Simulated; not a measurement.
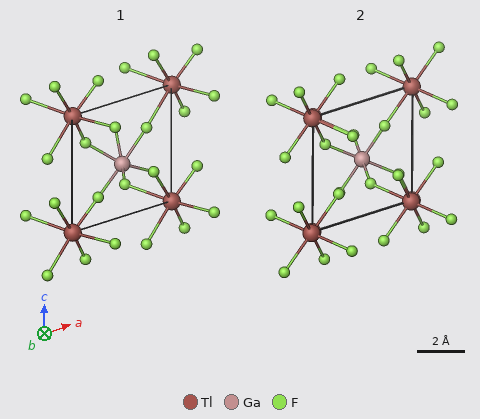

Two geometries of a crystal of TlGaF$_{6}$ (built on the CuSnF6-2 type type), drawn at one scale. One is the start of a relaxation, the other its converged end. A ball-and-stick model of the cell of the calculation, reduced to other axes, seen along the b axis. Lengths and directions refer to the drawn axes.

Theory: DFT, PBEsol, plane waves, PAW. (plane-wave cutoff 420 eV; k-point mesh 4 × 6 × 4; occupations fermi dirac; smearing width 0.05 eV; no spin polarisation; cell and atoms relaxed; force threshold 0.01 eV/Å; at most 120 steps)

> Which of the two is the end point?

Structure 2 is the relaxed one. Case: shaken. An F atom moves most relative to the cell: 0.37 Å along [−2 1 −3]. By element the largest moves are F 0.37 Å, Ga 0.30 Å, Tl 0.27 Å. Cell: a 5.125 → 5.175 Å (+1.0 %), b 5.135 → 5.176 Å (+0.8 %), c 5.599 → 5.567 Å (−0.6 %), α 64.0° → 62.4°, β 63.3° → 62.4°, γ 61.1° → 60.1°. Volume −1.2 %. Near-neighbour distances that change, for instance: F–Ga 2.460 → 1.900 Å, F–Tl 1.883 → 2.176 Å, F–Ga 1.658 → 1.900 Å, F–Tl 2.412 → 2.176 Å. Bond angles that change, for instance: F–Ga–F 112.9° → 90.0°, F–Ga–F 157.4° → 180.0°, Tl–F–Ga 119.2° → 137.7°. Within 0.06 Å the space group is P1 at the start and R-3 at the end; at a tighter tolerance small leftover displacements or strains of the cell lower it. Over 7 accepted moves (9 points after the start) the energy falls by 2.669 eV per cell of the calculation. The largest force component goes from 5.8 to 0.0019 eV/Å. The pressure goes from 9.21 to 0.00 GPa. At 2 points the geometry stayed and the basis and grid were re-selected for the new cell (energy shift of 4.4 meV per cell of the calculation at most each time).

The PBEsol relaxation behind this (8 atoms in its input) took 71 s (wall time) on 4 threads of Arm Neoverse V1, with a peak memory of 0.54 GiB. Launch command: `dft run input.yaml --threads 4 --pin off --max-ram 4608MiB --backend cpu --events-out ev --progress --plain --runs-dir out`. The host was shared, so the time is rough. The program was a development build.
